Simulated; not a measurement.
**Run report: GaAs, single-point calculation**

GaAs (F-43m, 2 atoms in the cell), computed with DFT PBE0, scalar-relativistic, plane waves, PAW, no spin polarisation.

It belongs to a series of runs on one base structure; here: volume × 1.000 of the coarse rest volume. Figures and captions count atoms from 1; the log counts them from 0 in places.

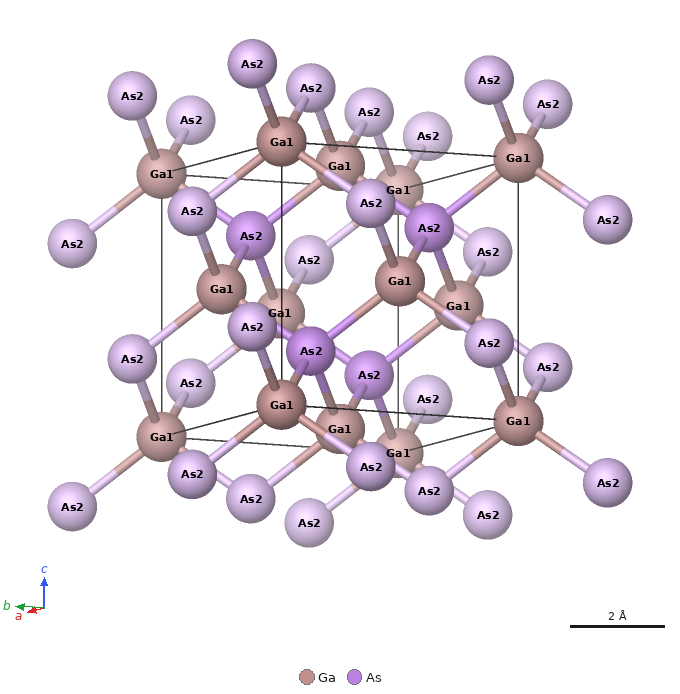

The structure as given in the input (ball-and-stick view of the cell 4 times as large as that of the calculation, set on its symmetry axes, seen at an oblique angle; neighbours outside the cell are drawn fainter; atoms are numbered from 1 in the order of the input). Near neighbours in the crystal (not all of them lie inside the picture): Ga has 4 As at 2.46 Å; As has 4 Ga at 2.46 Å.

### The input
```yaml
crystal:
  lattice:
    - [0.0, 2.8383, 2.8383]
    - [2.8383, 0.0, 2.8383]
    - [2.8383, 2.8383, 0.0]
  atoms:
    - { symbol: Ga, position: [0.0, 0.0, 0.0] }
    - { symbol: As, position: [0.25, 0.25, 0.25] }
basis:
  ecutwfc: 420
kpoints:
  mp_grid: { grid: [6, 6, 6] }
hamiltonian:
  xc: pbe0
scf:
  occupations: { method: gaussian, width: 0.02 }
output:
  forces: true
  stress: true
  eigenvalues: true
```

Launched with:
```bash
dft run input.yaml --threads 4 --pin off --max-ram 12288MiB --backend cpu --events-out ev --progress --plain --runs-dir out
```

### What the program printed
```
Warning: output.stress: scf.convergence.dr2_threshold = 1e-7 eV (the SCF's general default) is looser than the 2e-10 eV advised for a printed stress (1e-10 eV for each atom of the cell: 2). What an SCF threshold leaves in a stress goes as its square root, and in the free energy as the threshold itself, and one threshold admits the most on a small cell: of the crystals measured, under no hybrid functional and no lock of the moments, on runs that ended without the residual-converged pass, on stresses that held no estimate of that error, the worst erred by over 100 MPa in a component at 1e-7 eV an atom and by under 5 at 1e-10. Set scf.convergence.dr2_threshold to 2e-10 eV or tighter. The threshold is an SCF's pass mark: one that does not reach it within its budget of iterations ends unconverged, or closes short of it on a stop that the run arms, and scf.convergence.dr2_threshold's page says what that costs each kind of run
Warning: output.stress: scf.exx.energy_threshold = 1e-6 eV is looser than the 2e-8 eV advised for a stress under a hybrid functional (1e-8 eV for each atom of the cell: 2). Every SCF of the exchange loop can meet its threshold on dr2 while the loop round them stops early: no threshold on dr2 bounds what that leaves in the stress. Set scf.exx.energy_threshold to 2e-8 eV or tighter. The threshold is the loop's pass mark: a loop that does not reach it within its budget of cycles ends unconverged, and scf.exx.energy_threshold's page has the law
Engine: dft, aarch64-unknown-linux-gnu
Pseudopotentials: kind: paw
Pseudopotential: Ga, paw, valence charge 13, recommended cutoff 420 eV (normal), Ga.paw
Pseudopotential: As, paw, valence charge 15, recommended cutoff 420 eV (normal), As.paw
Functional definition: PBE0
  parameter a = 0.25
  parameter kappa = 0.804
  parameter beta = 0.06672455060314922
  exchange = (1 - a)*pbe_x(kappa = kappa, mu = beta*pi^2/3) + a*exact_x
  correlation = pbe_c(beta = beta)
Crystal: 2 atoms, lattice volume = 45.730 Å³
Basis set: ecut = 420 eV, 893 PW (Γ), exchange–correlation on 54×54×54 points (8 copies of the dense FFT grid, shifted against one another)
Bands: 18, of which v1, the nominal top of the filled ones, is band 14 counted from 1 (13 counted from 0)
Symmetry: 24 space group operations
Space group: F-43m (ITA 216), of the structure as read, at distance tolerance 3.6e-5 Å
k-points: 16 of 216 (time reversal used)
Non-local potential: Ga, projectors of the file, l = 0: 2, l = 1: 2, l = 2: 3, l = 3: 1
Non-local potential: As, projectors of the file, l = 0: 2, l = 1: 2, l = 2: 3, l = 3: 1
PAW form: soft (Blöchl's): semilocal exchange-correlation on the pseudo side does not see the compensation charge
PAW frozen core: Ga, regenerated for the run's functional, and the local potential with it (the file was generated under x = pbe(κ = 0.804, μ = 0.2195149727645171), c = pbe(β = 0.06672455060314922))
PAW frozen core: As, regenerated for the run's functional, and the local potential with it (the file was generated under x = pbe(κ = 0.804, μ = 0.2195149727645171), c = pbe(β = 0.06672455060314922))
PAW one-centre angular grid: Ga, 590 points (default); XC on 64 Gauss nodes
PAW one-centre angular grid: As, 590 points (default); XC on 64 Gauss nodes
Initial density: superposition of atomic densities (neutral atoms: chi_scale 0, normalization atom), corrected by the library's trained network
Initial wavefunctions: pseudopotential atomic-orbital guess
Functional: x = pbe(κ = 0.804, μ = 0.2195149727645171), c = pbe(β = 0.06672455060314922), warm-up for x = 0.75 pbe(κ = 0.804, μ = 0.2195149727645171) + 0.25 exact, c = pbe(β = 0.06672455060314922)
SCF iter   1: F=—  HF=-8639.824810 eV  |F-HF|=—  |Δ(HF+E_count)|=         —  Δρ=1.44e-3  dr2=1.83e-3  ethr=1.77e-3  ⟨swp⟩=5.9  Hψ=1111  notcnv=0
preconditioner: auto → none  [insulator: Δε(μ)=0.419 eV  Ē_g=15.434 eV  σ=0.020 eV  W_gap=1.00  n_scr=14 (ndim 8)  ℏωp=23.3 eV  f_vac=0.094  D(μ)=0.00/eV (n_scr^D=0)]
iter 2 solved again at ethr=5.15e-7 eV; its pass at ethr=6.54e-6 eV (dr2=1.44e-4 eV) is discarded
SCF iter   2: F=—  HF=-8639.824559 eV  |F-HF|=—  |Δ(HF+E_count)|=   2.52e-4  Δρ=4.37e-4  dr2=1.46e-4  ethr=5.15e-7  ⟨swp⟩=2.8  Hψ=1412  notcnv=0
SCF iter   3: F=—  HF=-8639.824557 eV  |F-HF|=—  |Δ(HF+E_count)|=   2.15e-6  Δρ=2.22e-4  dr2=2.75e-5  ethr=5.15e-7  ⟨swp⟩=3.0  Hψ=726  notcnv=0
SCF iter   4: F=-8639.824577 eV  HF=-8639.824577 eV  |F-HF|=5.26e-7  |Δ(HF+E_count)|=   2.03e-5  Δρ=9.69e-5  dr2=5.34e-6  ethr=9.81e-8  ⟨swp⟩=3.0  Hψ=631  notcnv=0
SCF 1 stopped early in 4 iterations: F = -8639.824577 eV  dr2 = 5.34e-6
  greatest PAW one-centre occupation: 0.999 electrons in one spin orbital (limit 2), on the As atom at site 1 (counted from 0), in its partial waves of l = 2
Initial density: handed on by an earlier stage of this run
Initial wavefunctions: those handed on with the density
Functional: x = 0.75 pbe(κ = 0.804, μ = 0.2195149727645171) + 0.25 exact, c = pbe(β = 0.06672455060314922)
Frozen-core exchange: fock
SCF iter   1: F=—  HF=-8641.588377 eV  |F-HF|=—  |Δ(HF+E_count)|=         —  Δρ=1.21e-2  dr2=2.57e-2  ethr=1.91e-7  ⟨swp⟩=6.7  Hψ=1502  notcnv=0
preconditioner: auto → none  [insulator: Δε(μ)=1.757 eV  Ē_g=18.888 eV  σ=0.020 eV  W_gap=1.00  n_scr=14 (ndim 8)  ℏωp=23.3 eV  f_vac=0.084  D(μ)=0.00/eV (n_scr^D=0)]
SCF iter   2: F=—  HF=-8641.572138 eV  |F-HF|=—  |Δ(HF+E_count)|=   1.62e-2  Δρ=2.88e-3  dr2=2.92e-3  ethr=1.91e-7  ⟨swp⟩=5.0  Hψ=1138  notcnv=0
SCF iter   3: F=—  HF=-8641.584288 eV  |F-HF|=—  |Δ(HF+E_count)|=   1.21e-2  Δρ=3.26e-3  dr2=1.65e-3  ethr=1.91e-7  ⟨swp⟩=4.4  Hψ=1091  notcnv=0
SCF iter   4: F=—  HF=-8641.584109 eV  |F-HF|=—  |Δ(HF+E_count)|=   1.78e-4  Δρ=1.12e-3  dr2=2.18e-4  ethr=1.91e-7  ⟨swp⟩=4.0  Hψ=834  notcnv=0
SCF iter   5: F=—  HF=-8641.584455 eV  |F-HF|=—  |Δ(HF+E_count)|=   3.46e-4  Δρ=2.90e-4  dr2=2.46e-5  ethr=1.91e-7  ⟨swp⟩=4.0  Hψ=804  notcnv=0
SCF iter   6: F=-8641.584447 eV  HF=-8641.584447 eV  |F-HF|=1.14e-7  |Δ(HF+E_count)|=   8.24e-6  Δρ=1.61e-5  dr2=1.36e-6  ethr=6.22e-8  ⟨swp⟩=3.0  Hψ=641  notcnv=0
SCF 2 stopped early in 6 iterations: F = -8641.584447 eV  dr2 = 1.36e-6
hybrid outer 1: dexx = +1.464e-2 eV, tail = 7.89e-5 eV
Frozen-core exchange: fock
SCF iter   1: F=—  HF=-8641.584603 eV  |F-HF|=—  |Δ(HF+E_count)|=         —  Δρ=6.86e-5  dr2=1.48e-6  ethr=1.41e-6  ⟨swp⟩=3.7  Hψ=644  notcnv=0
preconditioner: auto → none  [insulator: Δε(μ)=1.902 eV  Ē_g=18.736 eV  σ=0.020 eV  W_gap=1.00  n_scr=14 (ndim 8)  ℏωp=23.3 eV  f_vac=0.082  D(μ)=0.00/eV (n_scr^D=0)]
SCF iter   2: F=—  HF=-8641.584606 eV  |F-HF|=—  |Δ(HF+E_count)|=   2.84e-6  Δρ=4.53e-5  dr2=7.80e-7  ethr=4.31e-9  ⟨swp⟩=4.1  Hψ=945  notcnv=0  defer=1
SCF iter   3: F=—  HF=-8641.584606 eV  |F-HF|=—  |Δ(HF+E_count)|=   1.87e-7  Δρ=1.86e-5  dr2=1.11e-7  ethr=2.42e-9  ⟨swp⟩=3.0  Hψ=545  notcnv=0
SCF iter   4: F=—  HF=-8641.584606 eV  |F-HF|=—  |Δ(HF+E_count)|=   1.06e-7  Δρ=4.74e-6  dr2=6.58e-9  ethr=3.56e-10  ⟨swp⟩=3.2  Hψ=722  notcnv=0  defer=1
SCF iter   5: F=-8641.584606 eV  HF=-8641.584606 eV  |F-HF|=2.51e-10  |Δ(HF+E_count)|=   4.47e-9  Δρ=9.26e-7  dr2=5.36e-10  ethr=2.26e-11  ⟨swp⟩=4.1  Hψ=843  notcnv=0  defer=1
SCF 3 converged in 5 iterations: F = -8641.584606 eV  dr2 = 5.36e-10
  Residual-converged pass: ⟨swp⟩=2.0  Hψ=456  notcnv=0  max |occ|·‖R‖ = 2.4e-6 eV (tolerance 2.4e-6 eV)  dr2=5.35e-10  dr2_onsite=9.14e-11  max |Δocc| = 0.0e0
```

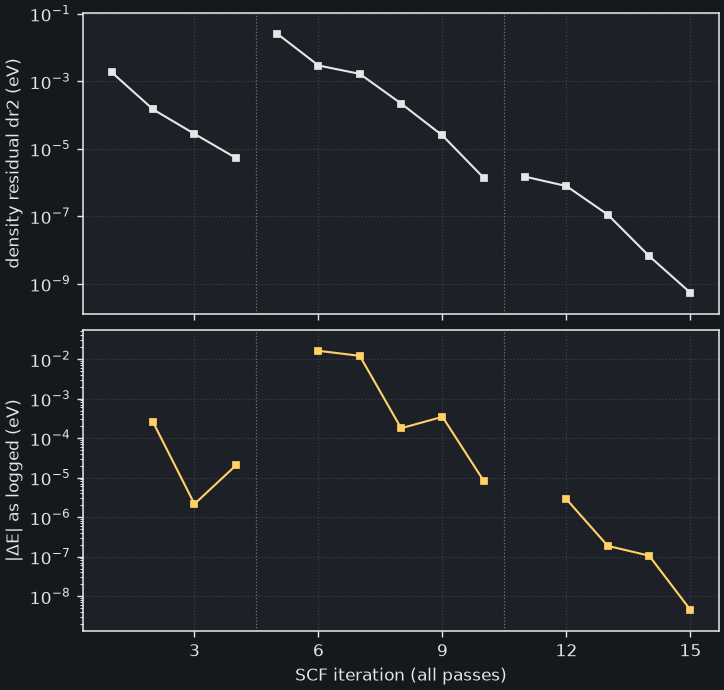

Convergence of the self-consistent field: density residual dr2 and size of the energy change against the SCF iteration. The run starts with a semilocal functional; after that each stretch between dotted lines is one SCF of the hybrid functional between two exact rebuilds of the exchange operator by the outer loop. Early passes are stopped at a loose threshold. The passes take 4, 6 and 5 iterations.

```
hybrid outer 2: dexx = +2.001e-6 eV, tail = 5.35e-8 eV, Δε = 3.77e-3 eV (about 1.50e-4 eV left of the loop's levels)
hybrid SCF converged: 2 outer / 11 inner (+4 warm-up), last move |dexx| = 2.00e-6 eV, tail = 5.35e-8 eV
Stability not checked: this state was not tested for a lower state beside it, because the functional holds exact exchange (a hybrid, or Hartree-Fock), whose exchange loop this test does not read (fock_operator; see scf.lower_state_search)
Free energy (F): -8641.584606 eV
Frozen-core exchange: fock
Harris-Foulkes:  -8641.584606 eV  (|F-HF|=2.51e-10)
Internal energy: -8641.584606 eV  (E = F + TS)
E sigma→0 (E₀):  -8641.584606 eV
Fermi energy:    8.249448 eV
--- Per-component energies (eV) ---
  E_band       = -402.822178
  E_kinetic    = 217.445985
  E_local      = -3937.625642  (includes V_loc(G=0)·N_el)
  E_nonlocal   = -243.986105
  E_hartree    = 1986.418642
  E_xc         = -113.714410
  E_vxc        = -105.400170  (∫ρ·V_xc dr)
  E_exx        = -120.932698  (= α·E_x^exact, valence–valence)
  E_paw        = -3740.622320  (= ΣΔE_a)
  E_vpaw       = -64.228904  (= ΣTr[D̂ρ^β])
  E_aug_tail   = -0.000123  (compensation charges beyond the density's cutoff)
  E_ewald      = -2687.840835
  E_core_change = -0.727099  (= ΣΔE_core)
  E_smearing   = -0.000000  (= −TS)
  E_closure    = 0.000000  (closes the sum)
  Σ components = -8641.584606   (vs F -8641.584606, Δ=0.00e0)
--- Forces (eV/Å), atoms counted from 1 ---
  atom   1  Ga     0.00000000    -0.00000000    -0.00000000
  atom   2  As    -0.00000000    -0.00000000     0.00000000
  max |Σ_I F_I| component: 1.84e-16 eV/Å
--- Stress (GPa, compression-positive) ---
       -0.000551       0.000000      -0.000000
       -0.000000      -0.000551       0.000000
       -0.000000       0.000000      -0.000551
  P = ⅓ Tr σ = -0.0006 GPa (-0.006 kbar)
--- Band table (eV; the first three rows and the last of 16) ---
  k-point 0: bands = ["-31.3233", "-31.3233", "-31.3233", "-31.3124", "-31.3124", "-10.2115", "-10.2115", "-10.2115", "-10.1332", "-10.1332", "-6.6835", "7.2973", "7.2973", "7.2973", "9.2014", "12.4916", "12.4916", "12.4916"]
  k-point 1: bands = ["-31.3232", "-31.3231", "-31.3231", "-31.3124", "-31.3124", "-10.2244", "-10.2064", "-10.2064", "-10.1336", "-10.1336", "-6.3442", "4.4578", "6.8944", "6.8944", "10.3111", "13.0765", "13.0765", "13.4692"]
  k-point 2: bands = ["-31.3230", "-31.3227", "-31.3227", "-31.3122", "-31.3122", "-10.2492", "-10.1974", "-10.1974", "-10.1326", "-10.1326", "-5.4571", "1.4393", "6.2939", "6.2939", "9.8692", "13.5089", "13.5089", "16.1978"]
  k-point 15: bands = ["-31.3234", "-31.3222", "-31.3217", "-31.3125", "-31.3118", "-10.2813", "-10.1801", "-10.1715", "-10.1467", "-10.1281", "-3.9379", "0.0117", "3.6468", "3.8262", "11.9388", "12.2167", "16.0944", "16.3918"]
```

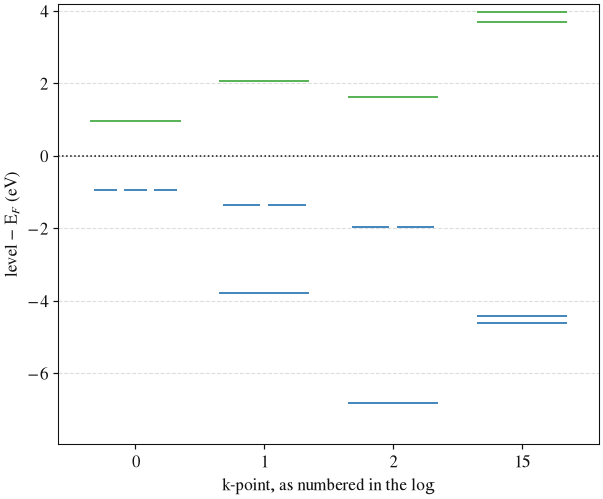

Kohn–Sham levels near the Fermi level (dotted) at the few k-points that the log prints; levels within 0.02 eV of each other stand side by side. Among these points the highest filled and lowest empty levels are 1.90 eV apart, which is the gap on the mesh.

### Summary

| quantity | value |
| --- | --- |
| outcome | converged |
| space group (tolerance 0.01 Å) | F-43m (216) |
| electrons treated | 28 |
| free energy | −8641.5846 eV |
| Fermi energy | 8.249 eV |
| gap on the k-point mesh | 1.90 eV |
| pressure | 0.00 GPa |
| largest force (length of the vector) | under 0.001 eV/Å |
| hardware | 4 threads of Arm Neoverse V2, 24 GiB of memory available, shared host |
| wall time | 12 s (CPU time 43 s) |
| peak memory | 1.5 GiB |

### Notes

The program warns: the exchange loop's threshold is looser than advised for the stress; the SCF threshold is looser than advised for the printed stress.
